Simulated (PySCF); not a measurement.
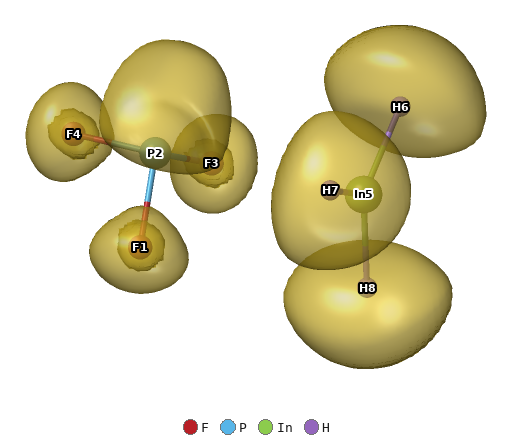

F3H3InP. Isosurface of the electron localisation function at 0.75 (yellow), seen at a tilt. Core shells and regions of very low density are left out.

Geometry: PBE0-D3(BJ)/def2-SVP; at this geometry the atoms fall into two loosely joined parts.

These are results of PBE/pcSseg-1 In:x2c-TZVPall-2c, SCF density, gas phase, X2C in PySCF 2.14.0, not measurements.

```json
{"atom": "F", "x (Å)": "-2.0821", "y (Å)": "0.9467", "z (Å)": "0.4944"}
{"atom": "P", "x (Å)": "-1.6243", "y (Å)": "0.2493", "z (Å)": "-0.8591"}
{"atom": "F", "x (Å)": "-0.6044", "y (Å)": "-0.8233", "z (Å)": "-0.1658"}
{"atom": "F", "x (Å)": "-2.8439", "y (Å)": "-0.7641", "z (Å)": "-0.9991"}
{"atom": "In", "x (Å)": "1.7669", "y (Å)": "0.0625", "z (Å)": "0.3816"}
{"atom": "H", "x (Å)": "2.6099", "y (Å)": "-1.0178", "z (Å)": "-0.6748"}
{"atom": "H", "x (Å)": "1.0796", "y (Å)": "1.5197", "z (Å)": "-0.2954"}
{"atom": "H", "x (Å)": "1.7074", "y (Å)": "-0.1635", "z (Å)": "2.0936"}
```

Q: Identify the bonds, lone pairs and shells in this picture.

A: The ELF exceeds this value in three regions around hydrogen nuclei, one lobe on P, pointing away from the bonds (lone pairs) and three regions wrapped around F (the valence shell of each). Along the contacts the grid gives the following. P–F (1.59 Å): the ELF peaks at about 0.80 in the valence shell of F, 0.5 Å from its nucleus, and is about 0.65 at the midpoint. In–H (1.73 Å): the ELF climbs to about 1 towards the hydrogen.

Timing: the PBE/pcSseg-1 In:x2c-TZVPall-2c NMR shielding run behind this (8 atoms in its input) took 45 s of wall time on one thread of Arm Neoverse V1, with a peak memory of 0.95 GiB. The host was shared with other jobs.
